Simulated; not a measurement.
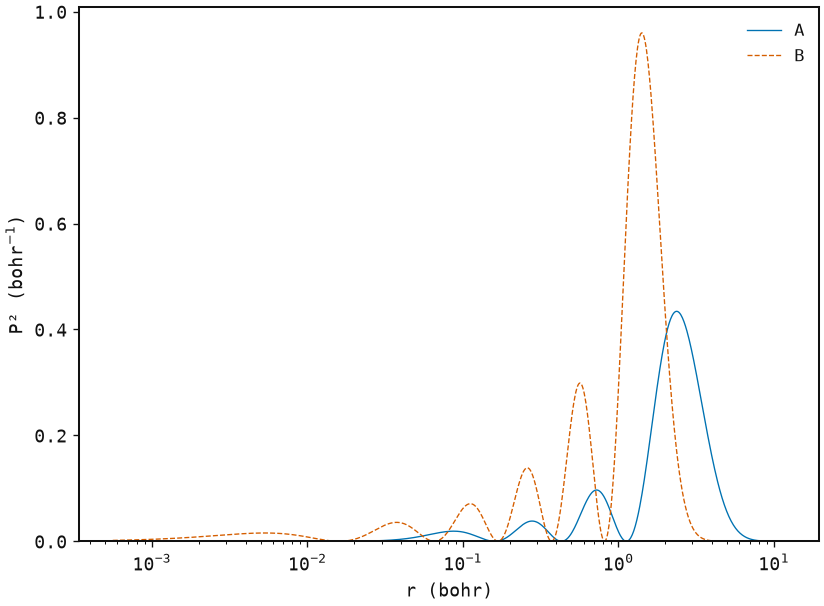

System: Z = 89.9 with 89 electrons, configuration [Rn] 6d1 7s2 (high spin). Method: scalar-relativistic Kohn-Sham, PBE, spin-polarised, spherical densities, point nucleus; computed with the in-house radial solver.

The plot shows the radial probability densities P² of 6d up and 6s up.

Which curve belongs to which orbital?

Answer. A is 6d up; B is 6s up. 6s up: outer maximum at 1.42 bohr, ⟨r⟩ = 1.54 bohr, 5 nodes, eigenvalue −52.0 eV; 6d up: outer maximum at 2.37 bohr, ⟨r⟩ = 2.88 bohr, 3 nodes, eigenvalue −8.95 eV.

Timing: the run behind this took 0.38 s of wall time on one thread (processor not recorded).
